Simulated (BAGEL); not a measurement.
# C5H9NO (N-methylpyrrolidone (NMP)): PBE0/6-31G(d) (density fitting with cc-pvqz-jkfit, spherical functions)

Aim: the energy change on altering one bond length of C5H9NO (N-methylpyrrolidone (NMP)) at PBE0/6-31G* (density fitting with cc-pvqz-jkfit, spherical functions), from 2 runs. 

Program for the calculation: BAGEL 1.2.2.

3 further runs of the same task are left out: 2 that didn't finish, 1 set aside as unsound or not needed.

### 1 Starting point

C5H9NO: 16 atoms, total charge 0, spin state singlet. SMILES: `CN1CCCC1=O`. The coordinates come from a PBE0-D4/def2-TZVP relaxation. This is one conformer, not always the lowest.

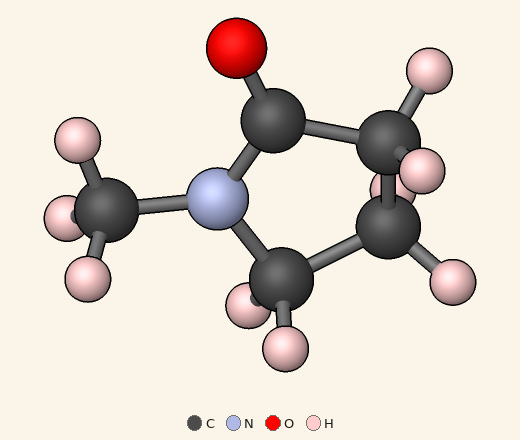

The structure, seen from a chosen angle (carbon dark grey, nitrogen light blue, oxygen red, hydrogen pink).

### 2 The energy at PBE0/6-31G(d) (density fitting with cc-pvqz-jkfit, spherical functions)

The input, input.json:

```json
{ "bagel" : [

{
  "title" : "molecule",
  "basis" : "6-31gs.json",
  "df_basis" : "cc-pvqz-jkfit",
  "angstrom" : true,
  "geometry" : [
    { "atom" : "C", "xyz" : [   -0.441180,   -1.714950,   -1.181340 ] },
    { "atom" : "N", "xyz" : [   -0.155430,   -0.517020,   -0.450170 ] },
    { "atom" : "C", "xyz" : [    0.883280,   -0.449300,    0.547320 ] },
    { "atom" : "C", "xyz" : [    0.944530,    1.040880,    0.890770 ] },
    { "atom" : "C", "xyz" : [   -0.456630,    1.545550,    0.568860 ] },
    { "atom" : "C", "xyz" : [   -0.985660,    0.561950,   -0.457270 ] },
    { "atom" : "O", "xyz" : [   -1.975570,    0.686800,   -1.144780 ] },
    { "atom" : "H", "xyz" : [   -1.291970,   -1.514500,   -1.832080 ] },
    { "atom" : "H", "xyz" : [    0.416840,   -2.016470,   -1.789490 ] },
    { "atom" : "H", "xyz" : [   -0.694990,   -2.542020,   -0.508100 ] },
    { "atom" : "H", "xyz" : [    0.625200,   -1.062180,    1.423320 ] },
    { "atom" : "H", "xyz" : [    1.829820,   -0.828310,    0.150620 ] },
    { "atom" : "H", "xyz" : [    1.675140,    1.532150,    0.244480 ] },
    { "atom" : "H", "xyz" : [    1.245770,    1.212450,    1.924020 ] },
    { "atom" : "H", "xyz" : [   -0.495200,    2.561620,    0.178100 ] },
    { "atom" : "H", "xyz" : [   -1.123940,    1.503340,    1.435720 ] }
  ]
},
{ "title" : "ks", "xc_func" : "pbe0" },
{ "title" : "print", "file" : "orbitals.molden", "orbitals" : true }

]}
```

The basis set 6-31G* is read from a file made from the Basis Set Exchange's data (not shown).

Run with:

```console
BAGEL_NUM_THREADS=1 BAGEL input.json > input.out
```

Log:

```text
* using 1 threads per process

  ===============================================================
  ===============================================================

  *** Geometry ***

  { "atom" : "C", "xyz" : [     -0.833709,     -3.240786,     -2.232409 ] },
  { "atom" : "N", "xyz" : [     -0.293720,     -0.977026,     -0.850698 ] },
  { "atom" : "C", "xyz" : [      1.669157,     -0.849054,      1.034285 ] },
  { "atom" : "C", "xyz" : [      1.784903,      1.966978,      1.683311 ] },
  { "atom" : "C", "xyz" : [     -0.862906,      2.920666,      1.074990 ] },
  { "atom" : "C", "xyz" : [     -1.862627,      1.061932,     -0.864115 ] },
[... 8 lines of this table left out ...]
  { "atom" : "H", "xyz" : [     -0.935792,      4.840760,      0.336560 ] },
  { "atom" : "H", "xyz" : [     -2.123939,      2.840901,      2.713118 ] },

  Number of auxiliary basis functions:     1201

  Since a DF basis is specified, we compute 2- and 3-index integrals:
    o Being stored without compression. Storage requirement is 0.129 GB

  Number of basis functions:      116
  Number of electrons      :       54

    * METHOD: MOLECULE                             3.49

  *** Kohn-Sham DFT ***

    * Removing 36657 points whose weight is below 1.00e-10
    * Grid points: 201839

  === Nuclear Repulsion ===
   317.2714618432

       - DIIS with orbital gradients will be used.

  === KS iteration (pbe0 / 6-31gs.json) ===
      0       -256.96600163          0.16070412           1.77
      1       -244.78057172          0.13466976           1.65
      2       -209.53758717          0.20719970           1.63
      3       -294.45884368          0.13091020           1.62
      4       -299.12282539          0.13865744           1.64
      5       -320.76634057          0.06505185           1.64
[... 16 lines of this table left out ...]
     22       -325.56597720          0.00000002           1.65
     23       -325.56597720          0.00000001           1.65
    * SCF iteration converged.

    * Permanent dipole moment:
           (   -1.188435,     0.440596,    -0.755029) a.u.

    * METHOD: KS                                  43.65

    * METHOD: PRINT                                0.02

  ===============================================================
```

Wall time 48 s (1 thread of Intel Xeon Platinum 8259CL at 2.50GHz (Skylake/Cascade Lake), shared host); peak memory 1.1 GiB.

### 3 The distorted shape at the same level

The input, input.json:

```json
{ "bagel": [

{
  "title": "molecule",
  "basis": "6-31gs.json",
  "df_basis": "cc-pvqz-jkfit",
  "angstrom": "true",
  "geometry": [
    { "atom": "C", "xyz": [   -0.550777,   -1.788644,   -1.084392 ] },
    { "atom": "N", "xyz": [   -0.265027,   -0.590714,   -0.353222 ] },
    { "atom": "C", "xyz": [    0.773683,   -0.522994,    0.644268 ] },
    { "atom": "C", "xyz": [    0.834933,    0.967186,    0.987718 ] },
    { "atom": "C", "xyz": [   -0.566227,    1.471856,    0.665808 ] },
    { "atom": "C", "xyz": [   -1.095257,    0.488256,   -0.360322 ] },
    { "atom": "O", "xyz": [   -2.085167,    0.613106,   -1.047832 ] },
    { "atom": "H", "xyz": [   -1.401567,   -1.588194,   -1.735132 ] },
    { "atom": "H", "xyz": [    0.307243,   -2.090164,   -1.692542 ] },
    { "atom": "H", "xyz": [   -0.804587,   -2.615714,   -0.411152 ] },
    { "atom": "H", "xyz": [    0.515603,   -1.135874,    1.520268 ] },
    { "atom": "H", "xyz": [    1.720223,   -0.902004,    0.247568 ] },
    { "atom": "H", "xyz": [    1.675140,    1.532150,    0.244480 ] },
    { "atom": "H", "xyz": [    1.136173,    1.138756,    2.020968 ] },
    { "atom": "H", "xyz": [   -0.604797,    2.487926,    0.275048 ] },
    { "atom": "H", "xyz": [   -1.233537,    1.429646,    1.532668 ] }
  ]
},
{ "title": "ks", "xc_func": "pbe0" },
{ "title": "print", "file": "orbitals.molden", "orbitals": "true" }

]}
```

The basis set 6-31G* is read from a file made from the Basis Set Exchange's data (not shown).

Run with:

```console
BAGEL_NUM_THREADS=1 BAGEL input.json > input.out
```

Log:

```text
* using 1 threads per process

  ===============================================================
  ===============================================================

  *** Geometry ***

  { "atom" : "C", "xyz" : [     -1.040818,     -3.380047,     -2.049204 ] },
  { "atom" : "N", "xyz" : [     -0.500828,     -1.116288,     -0.667493 ] },
  { "atom" : "C", "xyz" : [      1.462049,     -0.988315,      1.217490 ] },
  { "atom" : "C", "xyz" : [      1.577795,      1.827717,      1.866517 ] },
  { "atom" : "C", "xyz" : [     -1.070014,      2.781405,      1.258195 ] },
  { "atom" : "C", "xyz" : [     -2.069736,      0.922670,     -0.680910 ] },
[... 8 lines of this table left out ...]
  { "atom" : "H", "xyz" : [     -1.142901,      4.701499,      0.519765 ] },
  { "atom" : "H", "xyz" : [     -2.331047,      2.701639,      2.896323 ] },

  Number of auxiliary basis functions:     1201

  Since a DF basis is specified, we compute 2- and 3-index integrals:
    o Being stored without compression. Storage requirement is 0.129 GB

  Number of basis functions:      116
  Number of electrons      :       54

    * METHOD: MOLECULE                             3.62

  *** Kohn-Sham DFT ***

    * Removing 36453 points whose weight is below 1.00e-10
    * Grid points: 202043

  === Nuclear Repulsion ===
   316.5562346264

       - DIIS with orbital gradients will be used.

  === KS iteration (pbe0 / 6-31gs.json) ===
      0       -257.08149208          0.15980225           1.80
      1       -246.00557893          0.13194256           1.71
      2       -209.28562602          0.20415564           1.70
      3       -294.27161435          0.13040983           1.81
      4       -299.31467738          0.13776846           1.68
      5       -320.21311819          0.07061077           1.68
[... 15 lines of this table left out ...]
     21       -325.55421656          0.00000002           1.73
     22       -325.55421656          0.00000000           1.66
    * SCF iteration converged.

    * Permanent dipole moment:
           (   -1.145925,     0.469921,    -0.774552) a.u.

    * METHOD: KS                                  42.57

    * METHOD: PRINT                                0.03

  ===============================================================
```

Wall time 47 s (1 thread of Intel Xeon Platinum 8259CL at 2.50GHz (Skylake/Cascade Lake), shared host); peak memory 1.1 GiB.

### 4 What came out

Level: PBE0/6-31G* (density fitting with cc-pvqz-jkfit, spherical functions).

| quantity | value |
| --- | --- |
| first shape: total energy | -325.56598 Eh |
| first shape: dipole moment | 3.75 D |
| first shape: HOMO energy | -6.62 eV |
| first shape: LUMO energy | 1.31 eV |
| first shape: HOMO–LUMO gap | 7.94 eV |
| distorted shape: total energy | -325.55422 Eh |
| distorted shape: dipole moment | 3.71 D |
| distorted shape: HOMO energy | -6.64 eV |
| distorted shape: LUMO energy | 1.29 eV |
| distorted shape: HOMO–LUMO gap | 7.93 eV |
| energy change with the C4–H13 bond stretched from 1.092 to 1.256 Å | 0.320 eV |

With the C4–H13 bond stretched from 1.092 to 1.256 Å the energy rises by 0.32 eV (30.9 kJ/mol). The first shape isn't relaxed at this level, so the change isn't measured from a minimum.
